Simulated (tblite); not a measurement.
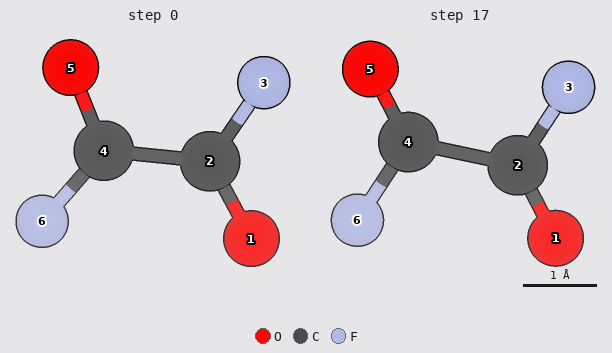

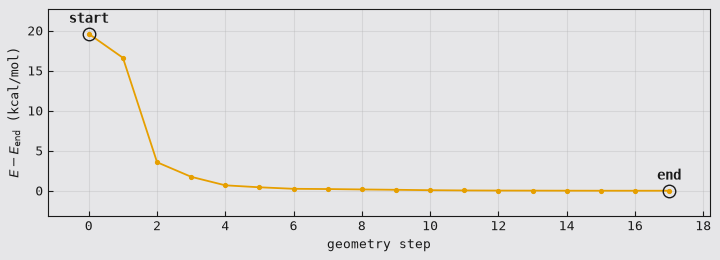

First and last geometry of a relaxation of C2O2F2, with the history of the run. Style: ball-and-stick. Shown at a tilt.

The calculation used GFN2-xTB geometry optimisation, gas phase in tblite 0.8.0. 

### Read the history and describe the run.

It converged. The atom that moves furthest after the best rigid fit is F6 (0.13 Å). Largest moves by element: F 0.13 Å, C 0.12 Å, O 0.09 Å. Some distances before and after: C4–O5 1.279 → 1.175 Å, O1–C2 1.255 → 1.175 Å, C2–C4 1.464 → 1.533 Å, C2–F3 1.367 → 1.341 Å. Among the angles between lasting bonds that change: C2–C4–F6 123.9° → 109.6°, C2–C4–O5 116.1° → 128.2°, F3–C2–C4 117.5° → 109.6°. Over 17 geometry steps the energy falls by 19.6 kcal/mol.
